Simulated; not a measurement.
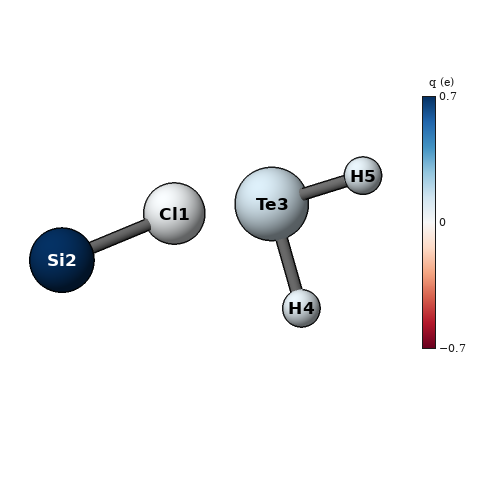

Atoms are coloured by their Mulliken charges. Charge +1, singlet. Computed geometry: PBE-D4/def2-SVP optimisation. No frequency run is at hand to confirm it as a minimum. Level of theory: RKS PBE-D4/def2-SVP, core potentials on Te.

**Which atom carries the highest charge (most positive or least negative)?**

Si2 (0.70 e).

**And the lowest?**

Cl1 (0.02 e).

List the Mulliken charges.

| atom | value (e) |
| --- | --- |
| Cl1 | 0.02 |
| Si2 | 0.70 |
| Te3 | 0.12 |
| H4 | 0.07 |
| H5 | 0.08 |

Mulliken values depend strongly on the basis set and can even reverse the polarity of a bond.

The run behind this (5 atoms in its input) took 52 s of wall time on 2 threads of Arm Neoverse V1. The host was shared, so the time is rough. The program was a development build.
